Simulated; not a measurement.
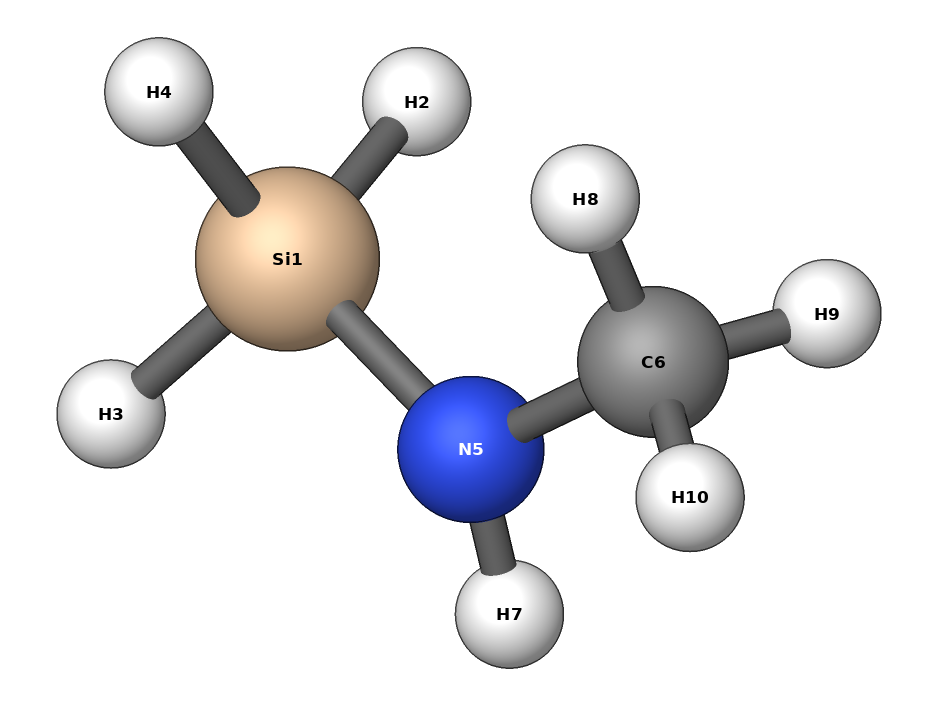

The questions are on Mulliken charges. The geometry was computed by an optimisation with PBE0-D4/def2-TZVP. Level of theory: RKS PBE0-D4/def2-TZVP.

Which atom carries the highest charge (most positive or least negative)?

Answer. Si1 (0.24 e).

And the lowest?

Answer. N5 (−0.43 e).

List the Mulliken charges.

| atom | value (e) |
| --- | --- |
| Si1 | 0.24 |
| H2 | −0.05 |
| H3 | −0.03 |
| H4 | −0.04 |
| N5 | −0.43 |
| C6 | −0.28 |
| H7 | 0.22 |
| H8 | 0.13 |
| H9 | 0.12 |
| H10 | 0.13 |

Mulliken values depend strongly on the basis set and can even reverse the polarity of a bond.

Cost: a run of the PBE0-D4/def2-TZVP relaxation behind this (10 atoms in its input) took 8 s of wall time on 4 threads of Arm Neoverse V1. The host was shared, and the program was a development build.
